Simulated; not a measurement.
# Run report: SiH$_{4}$SO$_{3}$, geometry relaxation

- system: SiH$_{4}$SO$_{3}$
- method: RKS r2SCAN/def2-SVP

The input holds or restrains some coordinates. It belongs to a series of runs on one base structure; here: pulled along the bonds that form and break, towards end B. Figures and captions count atoms from 1; the log counts them from 0 in places.

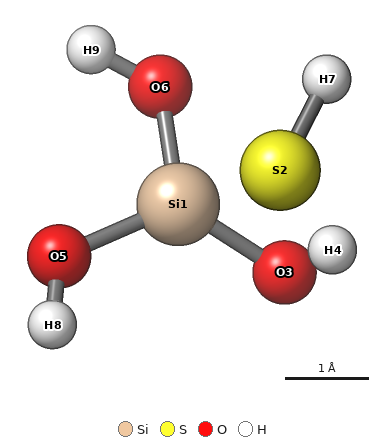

Fig. 1: The starting structure (ball-and-stick view, seen at a tilt; atoms are numbered from 1 in the order of the input).

### Input
```yaml
crystal:
  periodic: [false, false, false]
  atoms:
    - { symbol: Si, position_ang: [-0.4248, -0.3266, -0.0896] }
    - { symbol: S, position_ang: [1.5046, 1.0076, 0.8426] }
    - { symbol: O, position_ang: [0.1094, -1.3819, 0.9349] }
    - { symbol: H, position_ang: [1.0837, -0.6636, 1.3381] }
    - { symbol: O, position_ang: [-1.788, 0.5132, 0.078] }
    - { symbol: O, position_ang: [-0.1439, -0.5232, -1.6535] }
    - { symbol: H, position_ang: [2.3398, 0.5678, -0.0871] }
    - { symbol: H, position_ang: [-2.0986, 0.7822, 0.9387] }
    - { symbol: H, position_ang: [-0.5823, 0.0245, -2.3021] }
basis:
  gaussian: { orbitals: def2-SVP }
hamiltonian:
  xc: r2scan
relax:
  f_tol: 0.15
  max_steps: 25
  restrain:
    - { distance: [3, 1], at: 1.36, k: 30.0 }
    - { distance: [0, 1], at: 3.46, k: 30.0 }
    - { distance: [3, 2], at: 2.27, k: 30.0 }
output:
  orbitals: {}
```

Hardware: 2 threads of Intel Xeon (Sapphire Rapids), 16 GiB of memory available, shared host.

Launched with:
```bash
dft run input.yaml --threads 2 --pin off --max-ram 3072MiB --backend cpu --events-out ev --progress --plain --runs-dir out
```

### What the program printed
```
The last accepted step is kept in [file] (removed where the run ends without a failure and the disk answers)
Engine: dft, x86_64-unknown-linux-gnu
Functional definition: r2SCAN
  parameter k0 = 0.174
  parameter k1 = 0.065
  parameter a1 = 4.9479
  exchange = r2scan_x(k0 = k0, k1 = k1, a1 = a1)
  correlation = r2scan_c
1062 factors; their error is unknown
mean field evaluation 1: about -24894.9345 eV, gradient 8.4e1 eV
mean field evaluation 2: about -24857.9434 eV, gradient 1.6e2 eV
mean field evaluation 4: about -24906.8780 eV, gradient 1.1e1 eV
mean field evaluation 8: about -24907.1060 eV, gradient 2.5e-1 eV
mean field evaluation 16: about -24907.0446 eV, gradient 6.4e-5 eV
mean field -24907.04462856 eV, -915.3170074985 hartree, gradient 3.5e-5 eV, S^2 0.000000; 0 other end points of the search recorded, 0 dependent functions left out
the calculation of the forces begins
reference -24907.04463725 eV, -915.3170078177 hartree; 29, 29 occupied and 69, 69 virtual orbitals, 1062 factors
relax step   1: F+E_penalty+E_count = -24907.04462856 eV  Δ(F+E_penalty+E_count) = +0.000e0 eV  max|allowed force component| = 1.945e0 eV/Å  E_restraint = 30.77546002 eV  max|allowed force component, restraints' pulls added| = 2.808e1 eV/Å  Δτ_max = 0.0000 Å  (29 SCF iters, accepted)
  distance H 3 - S 1 = 1.7932 Å
  distance Si 0 - S 1 = 2.5242 Å
  distance H 3 - O 2 = 1.2758 Å
these checks for a lower state are left out or cut short: starts, cluster_reference, orbital_swaps, neighbouring_geometries, increment
1062 factors; their error is unknown
mean field -24906.46611198 eV, -915.2957474063 hartree, gradient 8.3e-6 eV, S^2 0.000000; 0 other end points of the search recorded, 0 dependent functions left out
[... from here on the field's lines of each further geometry are left out, up to the last ...]
relax step   2: F+E_penalty+E_count = -24906.46611198 eV  Δ(F+E_penalty+E_count) = +5.785e-1 eV  max|allowed force component| = 2.180e0 eV/Å  E_restraint = 14.14868844 eV  max|allowed force component, restraints' pulls added| = 2.155e1 eV/Å  Δτ_max = 0.1945 Å  (37 SCF iters, accepted)
relax step   3: F+E_penalty+E_count = -24906.55235522 eV  Δ(F+E_penalty+E_count) = -8.624e-2 eV  max|allowed force component| = 2.458e0 eV/Å  E_restraint = 4.59384441 eV  max|allowed force component, restraints' pulls added| = 1.173e1 eV/Å  Δτ_max = 0.1950 Å  (36 SCF iters, accepted)
relax step   4: F+E_penalty+E_count = -24906.58902813 eV  Δ(F+E_penalty+E_count) = -3.667e-2 eV  max|allowed force component| = 1.111e0 eV/Å  E_restraint = 0.17538814 eV  max|allowed force component, restraints' pulls added| = 2.605e0 eV/Å  Δτ_max = 0.1947 Å  (34 SCF iters, accepted)
relax step   5: F+E_penalty+E_count = -24906.60458107 eV  Δ(F+E_penalty+E_count) = -1.555e-2 eV  max|allowed force component| = 7.005e-1 eV/Å  E_restraint = 0.03906073 eV  max|allowed force component, restraints' pulls added| = 1.328e0 eV/Å  Δτ_max = 0.1999 Å  (35 SCF iters, accepted)
relax step   6: F+E_penalty+E_count = -24906.65439461 eV  Δ(F+E_penalty+E_count) = -4.981e-2 eV  max|allowed force component| = 7.417e-1 eV/Å  E_restraint = 0.00916767 eV  max|allowed force component, restraints' pulls added| = 9.732e-1 eV/Å  Δτ_max = 0.1948 Å  (31 SCF iters, accepted)
relax step   7: F+E_penalty+E_count = -24906.67615843 eV  Δ(F+E_penalty+E_count) = -2.176e-2 eV  max|allowed force component| = 4.432e-1 eV/Å  E_restraint = 0.00154255 eV  max|allowed force component, restraints' pulls added| = 4.615e-1 eV/Å  Δτ_max = 0.2000 Å  (31 SCF iters, accepted)
relax step   8: F+E_penalty+E_count = -24906.67823996 eV  Δ(F+E_penalty+E_count) = -2.082e-3 eV  max|allowed force component| = 3.028e-1 eV/Å  E_restraint = 0.00155640 eV  max|allowed force component, restraints' pulls added| = 2.966e-1 eV/Å  Δτ_max = 0.0900 Å  (29 SCF iters, accepted)
relax step   9: F+E_penalty+E_count = -24906.68926673 eV  Δ(F+E_penalty+E_count) = -1.103e-2 eV  max|allowed force component| = 2.746e-1 eV/Å  E_restraint = 0.00141722 eV  max|allowed force component, restraints' pulls added| = 2.272e-1 eV/Å  Δτ_max = 0.1306 Å  (29 SCF iters, accepted)
the calculation of the forces begins
reference -24906.69166105 eV, -915.3040361817 hartree; 29, 29 occupied and 69, 69 virtual orbitals, 1062 factors
relax step  10: F+E_penalty+E_count = -24906.69165202 eV  Δ(F+E_penalty+E_count) = -2.385e-3 eV  max|allowed force component| = 2.214e-1 eV/Å  E_restraint = 0.00129238 eV  max|allowed force component, restraints' pulls added| = 7.428e-2 eV/Å  Δτ_max = 0.0276 Å  (29 SCF iters, accepted)
  distance H 3 - S 1 = 1.3613 Å
  distance Si 0 - S 1 = 3.4508 Å
  distance H 3 - O 2 = 2.2701 Å
1062 factors; their error is unknown
mean field evaluation 96: about -24906.7525 eV, gradient 1.4e-1 eV
```

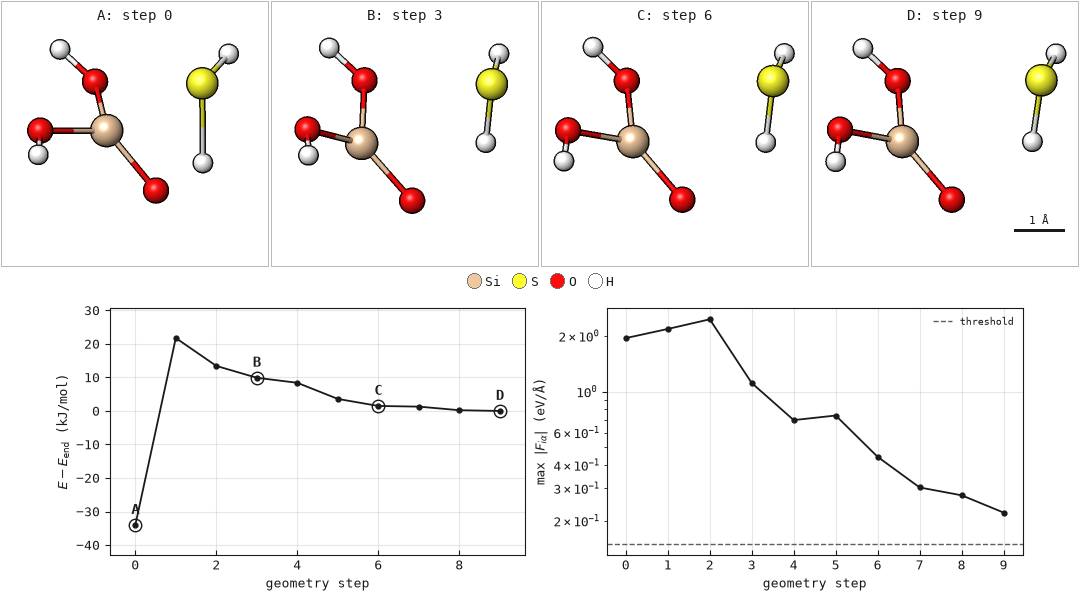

Fig. 2: Frames of the restrained relaxation (ball-and-stick view, seen at a tilt) above the curves, on which the letters mark them (the first geometry is step 0 here and step 1 in the log).

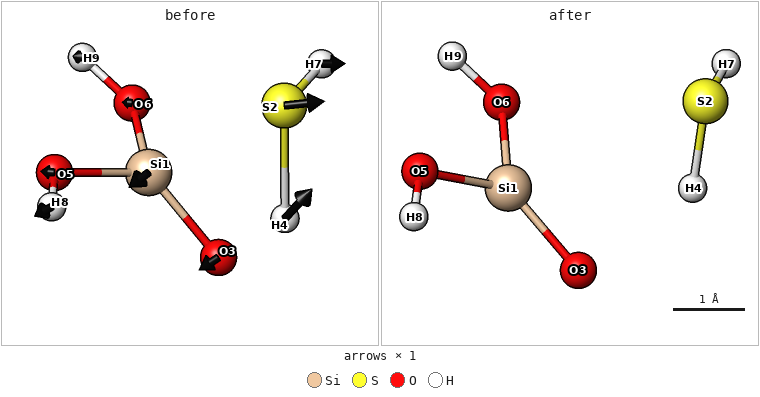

Fig. 3: Before (left) and after (right) the restrained relaxation, at one scale (ball-and-stick view, seen at a tilt). The black arrows give the displacements, at true length. Over 9 geometry steps the energy rises by 34.1 kJ/mol. The largest force component goes from 1.9 to 0.22 eV/Å. The largest move after the best rigid fit is that of H4, 0.68 Å. Largest moves by element: H 0.68 Å, S 0.59 Å, Si 0.41 Å, O 0.35 Å. Among the contacts that change: S2–H4 1.793 → 1.361 Å, Si1–O3 1.565 → 1.533 Å, Si1–O6 1.601 → 1.632 Å, Si1–O5 1.610 → 1.641 Å. New bonds form: S2–H4 (1.79 → 1.36 Å). Among the angles that change: O3–Si1–O6 119.8° → 126.5°, Si1–O5–H8 121.1° → 116.1°, O3–Si1–O5 124.9° → 127.8°. (Atoms are counted from 1 in the order of the input.)

```
mean field -24906.69165202 eV, -915.3040358498 hartree, gradient 2.6e-5 eV, S^2 0.000000; 1 other end points of the search recorded, 0 dependent functions left out
the calculation of the forces begins
reference -24906.69166105 eV, -915.3040361817 hartree; 29, 29 occupied and 69, 69 virtual orbitals, 1062 factors
Total energy: -24906.69166105 eV, -915.3040361817 hartree
Atom 0 at    -0.737902    -0.572308    -0.169773 Å, force     0.148310     0.140607     0.108461 eV/Å
Atom 1 at     2.049337     1.045400     1.064097 Å, force    -0.221408    -0.144301    -0.080629 eV/Å
Atom 2 at    -0.201759    -1.517125     0.911373 Å, force     0.011986     0.032993    -0.061407 eV/Å
Atom 3 at     1.543717    -0.163126     1.434263 Å, force     0.000274     0.024570     0.005977 eV/Å
Atom 4 at    -1.969587     0.504601    -0.044286 Å, force    -0.022056     0.011945     0.014751 eV/Å
Atom 5 at    -0.267999    -0.518038    -1.731880 Å, force     0.029479    -0.047693     0.032486 eV/Å
Atom 6 at     2.669805     0.498000    -0.002794 Å, force     0.013718    -0.002742    -0.014369 eV/Å
Atom 7 at    -2.366046     0.597626     0.833446 Å, force     0.049041    -0.029886    -0.035664 eV/Å
Atom 8 at    -0.719666     0.124970    -2.294446 Å, force    -0.009344     0.014508     0.030393 eV/Å
Dipole moment:    -0.417330     0.411785    -0.382773 e Å
```

### Trajectory as extended XYZ (Å, eV, eV/Å), 10 frames, from step=1 to step=10
```
9
Properties=species:S:1:pos:R:3:forces:R:3 step=1 energy=-24907.04463
Si   -0.4248   -0.3266   -0.0896    1.6376   1.7166   0.6148
S     1.5046    1.0076    0.8426   -0.9657   0.0464   0.2747
O     0.1094   -1.3819    0.9349    1.6306  -0.6620   1.7060
H     1.0837   -0.6636    1.3381   -1.9452  -0.8244  -1.0487
O    -1.7880    0.5132    0.0780   -0.7124   0.2237  -0.4657
O    -0.1439   -0.5232   -1.6535    0.3154  -0.6107  -0.7737
H     2.3398    0.5678   -0.0871    0.4448  -0.2518  -0.5851
H    -2.0986    0.7822    0.9387   -0.1456   0.0866   0.5340
H    -0.5823    0.0245   -2.3021   -0.2595   0.2756  -0.2563
9
Properties=species:S:1:pos:R:3:forces:R:3 step=2 energy=-24906.46611
Si   -0.5393   -0.4246   -0.1346    1.6803  -0.6095   2.1796
S     1.6313    1.0303    0.9452   -0.9074  -1.6496   0.4329
O     0.0108   -1.4673    0.9017    0.2947   0.4493   0.0214
H     1.1971   -0.5060    1.3495   -0.3990   1.2235  -0.8563
O    -1.8136    0.5210    0.0703   -0.8706   0.6426  -0.6004
O    -0.1466   -0.5312   -1.6747    0.3638  -0.3849  -0.9100
H     2.3433    0.5660   -0.0918    0.2144  -0.0969  -0.2270
H    -2.0994    0.7833    0.9439   -0.0875   0.0025   0.4504
H    -0.5838    0.0285   -2.3095   -0.2886   0.4230  -0.4905
9
Properties=species:S:1:pos:R:3:forces:R:3 step=3 energy=-24906.55235
Si   -0.6369   -0.5153   -0.1667    1.5181  -1.5591   2.4581
S     1.7192    1.0331    1.0161   -0.5430  -1.7440   0.1700
O    -0.0879   -1.5504    0.8666   -0.3825   0.6900  -0.6097
H     1.3123   -0.3493    1.3635    0.2644   1.5225  -0.4346
O    -1.8236    0.5320    0.0641   -0.8717   0.8579  -0.5624
O    -0.1421   -0.5330   -1.6843    0.1517  -0.0415  -1.0525
H     2.3445    0.5654   -0.0918    0.0157   0.0809   0.0772
H    -2.0994    0.7826    0.9479   -0.0329  -0.0938   0.2878
H    -0.5861    0.0348   -2.3154   -0.1197   0.2872  -0.3340
9
Properties=species:S:1:pos:R:3:forces:R:3 step=4 energy=-24906.58903
Si   -0.7582   -0.6439   -0.1976    1.1114   0.0442   0.9565
S     1.8446    1.0503    1.0864    0.1151   0.1462  -0.4718
O    -0.1904   -1.6333    0.8320   -0.3143  -0.0440  -0.1121
H     1.4205   -0.1881    1.3782   -0.2093  -0.4639   0.2746
O    -1.8345    0.5487    0.0554   -0.3041   0.1887  -0.5918
O    -0.1401   -0.5339   -1.6991   -0.3753  -0.0929  -0.2108
H     2.3448    0.5728   -0.0838   -0.0061   0.2042   0.1441
H    -2.1005    0.7795    0.9515    0.0055  -0.1785   0.1499
H    -0.5863    0.0480   -2.3228   -0.0230   0.1959  -0.1386
9
Properties=species:S:1:pos:R:3:forces:R:3 step=5 energy=-24906.60458
Si   -0.6968   -0.5777   -0.1541    0.1302  -0.7005   0.1950
S     2.0183    1.0585    1.1195   -0.5603  -0.5664  -0.1348
O    -0.2537   -1.6738    0.8357    0.0619   0.5779  -0.1041
H     1.3338   -0.1319    1.2956    0.3275   0.2820   0.1000
O    -1.8733    0.5401    0.0449    0.0140   0.2610  -0.1404
O    -0.1987   -0.5694   -1.7159   -0.2272   0.2387   0.2490
H     2.5380    0.5983   -0.0391    0.0670   0.0228  -0.0092
H    -2.2309    0.7086    0.9304    0.1590  -0.1920  -0.1626
H    -0.6368    0.0473   -2.3170    0.0278   0.0765   0.0071
9
Properties=species:S:1:pos:R:3:forces:R:3 step=6 energy=-24906.65440
Si   -0.7617   -0.6018   -0.1792    0.7417  -0.2912   0.5156
S     1.9834    1.0595    1.0963   -0.3336  -0.5679  -0.0741
O    -0.2232   -1.6060    0.8562   -0.1917   0.2885  -0.1829
H     1.4919   -0.1945    1.3905    0.1330   0.3688  -0.0462
O    -1.9241    0.5278    0.0097   -0.1325   0.1801  -0.2329
O    -0.2142   -0.5454   -1.7178   -0.3244   0.0963  -0.0053
H     2.5668    0.5902   -0.0305   -0.0027   0.0397   0.0374
H    -2.2585    0.7089    0.8988    0.0689  -0.1548  -0.0372
H    -0.6606    0.0614   -2.3238    0.0411   0.0405   0.0255
9
Properties=species:S:1:pos:R:3:forces:R:3 step=7 energy=-24906.67616
Si   -0.7281   -0.5696   -0.1585   -0.2342   0.4432  -0.2053
S     2.0736    1.0241    1.0735   -0.2059   0.0141  -0.0571
O    -0.1963   -1.4792    0.9532    0.0873  -0.0344  -0.1198
H     1.6021   -0.1875    1.4599   -0.0452  -0.0624   0.0117
O    -2.0061    0.4702   -0.0717    0.2073  -0.0875   0.0248
O    -0.2817   -0.5091   -1.7344    0.1082  -0.0536   0.1643
H     2.6414    0.4992   -0.0303    0.0461  -0.0459  -0.0588
H    -2.3944    0.5967    0.8042    0.0222  -0.0456   0.0218
H    -0.7108    0.1553   -2.2958    0.0141  -0.1280   0.2184
9
Properties=species:S:1:pos:R:3:forces:R:3 step=8 energy=-24906.67824
Si   -0.7272   -0.5412   -0.1765   -0.0034   0.3028  -0.1166
S     2.0762    1.0254    1.0845   -0.2120  -0.0035  -0.0103
O    -0.1766   -1.4480    0.9204    0.1401  -0.2467   0.1406
H     1.6229   -0.1865    1.4963   -0.0421  -0.0031  -0.0300
O    -1.9738    0.5155   -0.0603   -0.0031   0.0287  -0.2502
O    -0.3055   -0.5095   -1.7515    0.1314  -0.0256  -0.0558
H     2.6872    0.4847    0.0133    0.0539  -0.0625  -0.0777
H    -2.4172    0.5484    0.7914   -0.0850   0.0515   0.2966
H    -0.7862    0.1112   -2.3175    0.0201  -0.0416   0.1034
9
Properties=species:S:1:pos:R:3:forces:R:3 step=9 energy=-24906.68927
Si   -0.7380   -0.5756   -0.1636    0.1122   0.2502  -0.0184
S     2.0546    1.0459    1.0557   -0.2746  -0.1619  -0.0206
O    -0.2145   -1.5255    0.9165    0.0620  -0.0339   0.0095
H     1.5250   -0.1591    1.4143    0.0496   0.0663  -0.0187
O    -1.9591    0.5132   -0.0382   -0.1043   0.0043   0.1121
O    -0.2597   -0.5130   -1.7241    0.0166  -0.0676   0.0669
H     2.6891    0.5028   -0.0032    0.0193  -0.0389  -0.0381
H    -2.3815    0.5868    0.8319    0.1210  -0.0332  -0.1388
H    -0.7160    0.1246   -2.2893   -0.0018   0.0148   0.0460
9
Properties=species:S:1:pos:R:3:forces:R:3 step=10 energy=-24906.69165
Si   -0.7379   -0.5723   -0.1698    0.1483   0.1406   0.1085
S     2.0493    1.0454    1.0641   -0.2214  -0.1443  -0.0806
O    -0.2018   -1.5171    0.9114    0.0120   0.0330  -0.0614
H     1.5437   -0.1631    1.4343    0.0003   0.0246   0.0060
O    -1.9696    0.5046   -0.0443   -0.0221   0.0119   0.0148
O    -0.2680   -0.5180   -1.7319    0.0295  -0.0477   0.0325
H     2.6698    0.4980   -0.0028    0.0137  -0.0027  -0.0144
H    -2.3660    0.5976    0.8334    0.0490  -0.0299  -0.0357
H    -0.7197    0.1250   -2.2944   -0.0093   0.0145   0.0304
```

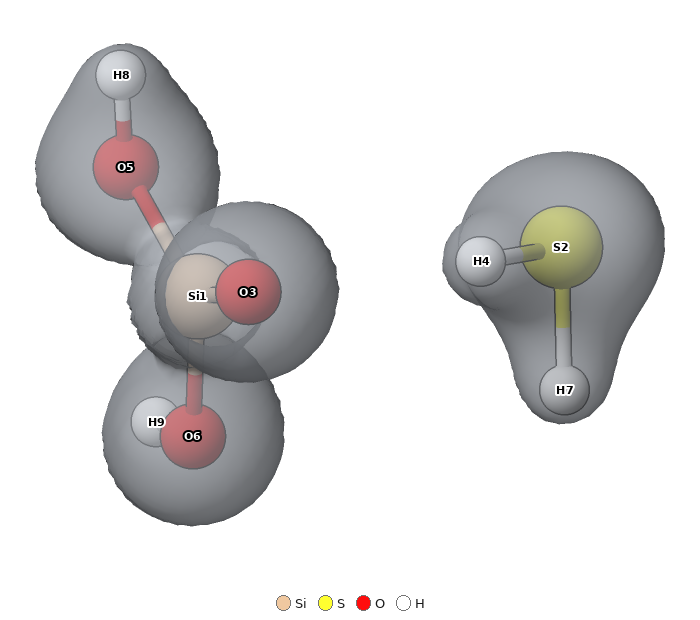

Fig. 4: Isosurface of the electron density at 0.6 e/Å³ (grey), seen at a tilt. At this value the surface falls into two separate pieces. It is pinched off along the Si···S (3.45 Å) contacts. On the grid the lowest density along these lines, outside the cores, is 0.07 e/Å³ (Si···S, 3.45 Å), 1.2 e/Å³ (Si–O, 1.53 Å), 2.3 e/Å³ (O–H, 0.97 Å) and 0.97 e/Å³ (Si–O, 1.63 Å).

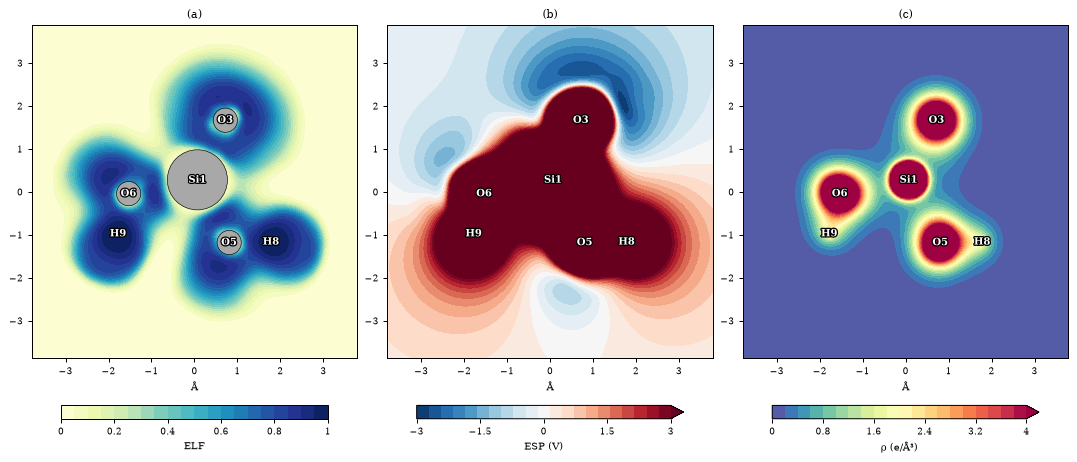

Fig. 5: (a) ELF; (b) molecular electrostatic potential; (c) electron density on the plane of atoms O3, Si1 and O6. Grey discs, where drawn, cover atomic cores. Si–O (1.53 Å): ρ is about 1.4 e/Å³ halfway; the ELF peaks at about 0.80 between the atoms.

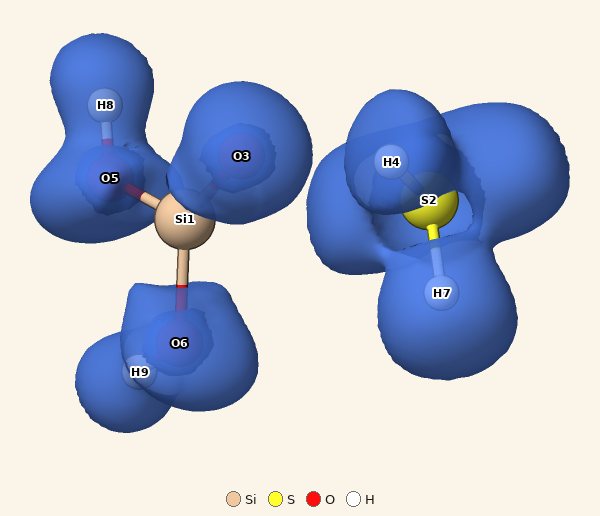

Fig. 6: Isosurface of the electron localisation function at 0.75 (blue), seen face on. Only the valence region is drawn (cores and ρ < 0.01 e/Å³ removed). Values along the shortest contacts: Si1···S2 (3.45 Å): the ELF is only about 0.05 between them; a non-bonded, intermolecular contact. Si–O (1.53 Å): the ELF peaks at about 0.80 between the atoms.

### Key numbers

```csv
quantity,value
outcome,converged under the restraints of the input
total energy,−24906.6917 eV
mean-field energy,−24906.6917 eV
"largest force (length of the vector) at the end, held atoms and coordinates included",0.276 eV/Å
wall time,21 s (CPU time 40 s)
peak memory,0.18 GiB
```
